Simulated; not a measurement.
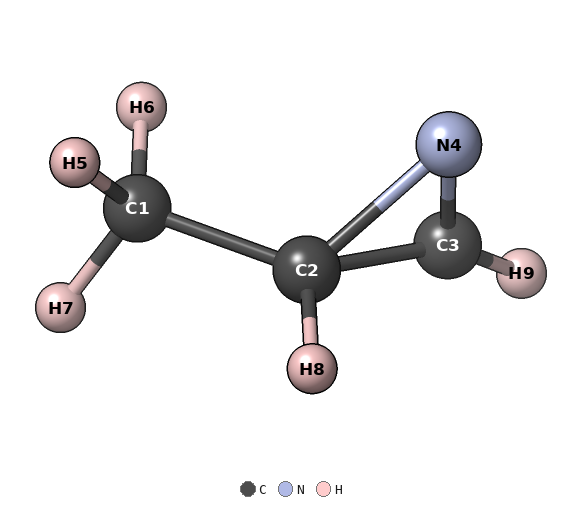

Computed geometry: PBE-D4/def2-SVP optimisation. No frequency run is at hand to confirm it as a minimum.

Which atoms are bonded, and how long are the bonds?

```
 bond  length (Å)   order
C1–C2       1.510  single
C1–H5       1.110  single
C1–H6       1.108  single
C1–H7       1.111  single
C2–C3       1.457  single
C2–N4       1.553  single
C2–H8       1.108  single
C3–N4       1.268  double
C3–H9       1.102  single
```

The run behind this (9 atoms in its input) took 9 s (wall time) on 2 threads of Arm Neoverse V1. The host was shared with other jobs. The program was a development build.
